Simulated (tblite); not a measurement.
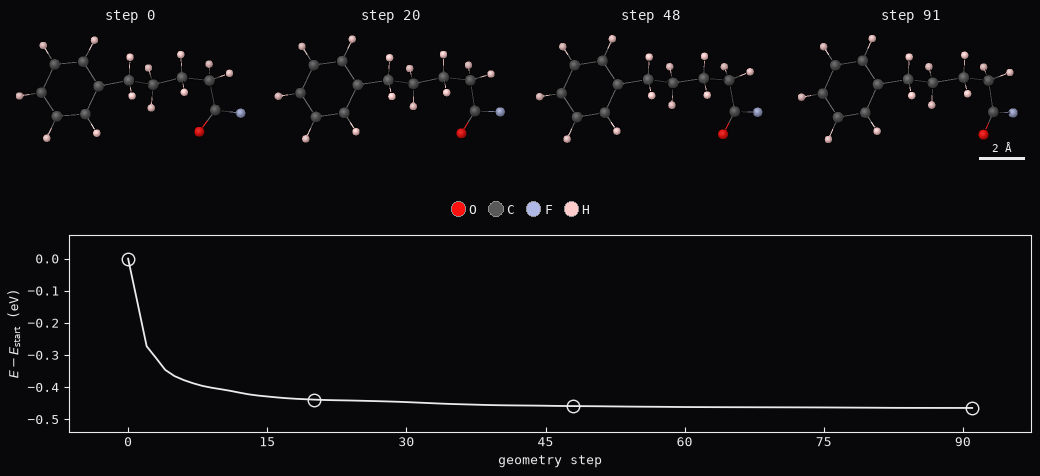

Frames of a relaxation of C11H13FO, marked on the history of the run. A ball-and-stick model, seen at a tilt.

Theory: GFN2-xTB geometry optimisation, gas phase in tblite 0.8.0. 

What happens along the run?

The energy falls by 0.465 eV in 91 geometry steps. The F atom moves most after the best rigid fit: 0.42 Å. Largest moves by element: F 0.42 Å, O 0.35 Å, H 0.33 Å, C 0.20 Å. Near-neighbour distances that change, for instance: C–H 1.135 → 1.093 Å, C–O 1.219 → 1.178 Å, C–C 1.493 → 1.528 Å, C–C 1.476 → 1.502 Å. Among the angles between lasting bonds that change: F–C–C 117.6° → 110.0°, O–C–C 123.6° → 131.2°, C–C–C 105.3° → 111.6°. Cost: 0.99 s on 1 thread of Arm Neoverse V1, on a shared host. From step 0 to 20: an H atom moves most (0.16 Å), energy −0.439 eV. From step 20 to 48: an H atom moves most (0.21 Å), energy −0.020 eV. From step 48 to 91: the F atom moves most (0.26 Å), energy −0.006 eV.

```tsv
step	E − E(0), eV
0	0.0000
1	-0.1355
2	-0.2728
3	-0.3088
4	-0.3462
5	-0.3655
6	-0.3779
7	-0.3878
8	-0.3959
9	-0.4017
10	-0.4064
14	-0.4261
19	-0.4375
23	-0.4410
27	-0.4437
31	-0.4477
36	-0.4533
40	-0.4562
44	-0.4574
48	-0.4588
53	-0.4601
57	-0.4611
61	-0.4620
65	-0.4623
70	-0.4627
74	-0.4630
78	-0.4636
82	-0.4643
87	-0.4646
91	-0.4646
```
